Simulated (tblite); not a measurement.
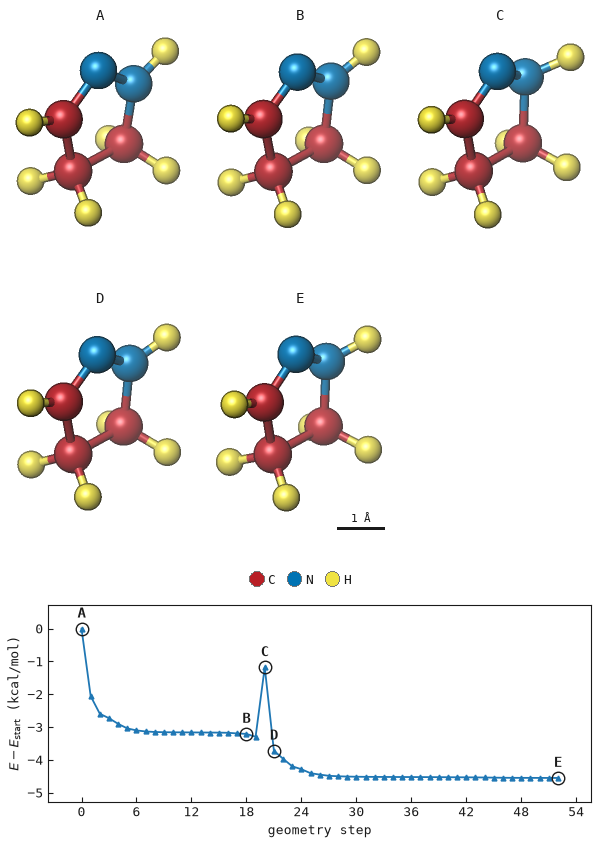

Frames of a relaxation of C$_{3}$H$_{6}$N$_{2}$, marked on the history of the run. A ball-and-stick model, seen from a free direction.

The calculation used GFN2-xTB geometry optimisation, gas phase (tblite). 

Describe the path.

Answer. An N atom moves most after the best rigid fit: 0.24 Å. By element the largest moves are N 0.24 Å, H 0.19 Å, C 0.04 Å. Among the contacts that change: C–N 1.430 → 1.471 Å, C–N 1.309 → 1.269 Å, C–C 1.516 → 1.537 Å, H–N 1.030 → 1.010 Å. Bond angles that change, for instance: C–N–H 126.1° → 118.3°, N–N–H 118.7° → 113.9°, C–N–N 105.6° → 110.4°. Over 52 geometry steps the energy falls by 4.55 kcal/mol. From step 0 to 18: an H atom moves most (0.10 Å), energy −3.21 kcal/mol. From step 18 to 20: an N atom moves most (0.21 Å), energy +2.03 kcal/mol. From step 20 to 21: an N atom moves most (0.16 Å), energy −2.54 kcal/mol. From step 21 to 52: an N atom moves most (0.11 Å), energy −0.83 kcal/mol.

| step | E − E(0), kcal/mol |
| --- | --- |
| 0 | 0.00 |
| 1 | -2.06 |
| 2 | -2.59 |
| 3 | -2.73 |
| 4 | -2.90 |
| 5 | -3.04 |
| 6 | -3.10 |
| 7 | -3.13 |
| 8 | -3.15 |
| 9 | -3.16 |
| 10 | -3.16 |
| 12 | -3.16 |
| 14 | -3.17 |
| 17 | -3.19 |
| 19 | -3.29 |
| 21 | -3.72 |
| 23 | -4.19 |
| 25 | -4.40 |
| 28 | -4.50 |
| 30 | -4.51 |
| 32 | -4.52 |
| 34 | -4.52 |
| 37 | -4.52 |
| 39 | -4.52 |
| 41 | -4.53 |
| 43 | -4.53 |
| 45 | -4.54 |
| 48 | -4.55 |
| 50 | -4.55 |
| 52 | -4.55 |
